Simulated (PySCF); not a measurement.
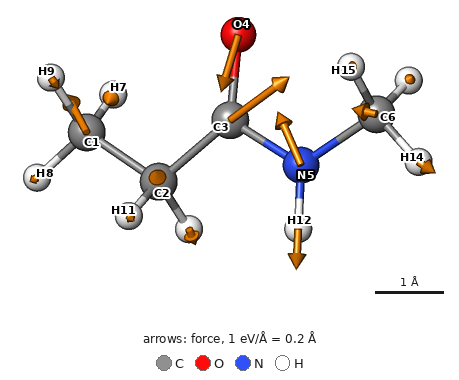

Starting geometry of C4H9NO with the computed forces as orange arrows. Style: ball-and-stick. Shown at a tilt.

The start comes from MMFF94s. Its atoms were then displaced at random by about 0.03 Å.

Method: PySCF 2.14.0, density-fitted response routines, PBE0-D3(BJ)/def2-SVP geometry optimisation, gas phase. 

**What follows when this structure is relaxed?**

It isn't relaxed: the largest force vector, on a C atom, is 6.06 eV/Å. The final displacements follow the starting forces only in part (cosine between the two patterns 0.57). The energy falls by 19.4 kcal/mol in 8 geometry steps. The largest move after the best rigid fit is that of the O atom, 0.12 Å. By element the largest moves are O 0.12 Å, H 0.10 Å, C 0.10 Å, N 0.03 Å. Some distances before and after: C–C 1.442 → 1.515 Å, C–H 1.167 → 1.099 Å, C–N 1.427 → 1.360 Å, C–O 1.277 → 1.216 Å. Bond angles that change, for instance: C–C–H 119.4° → 110.8°, C–C–O 131.3° → 122.9°, H–C–H 101.6° → 108.7°. The run took 58 s on 1 thread of Arm Neoverse V1 (shared host).
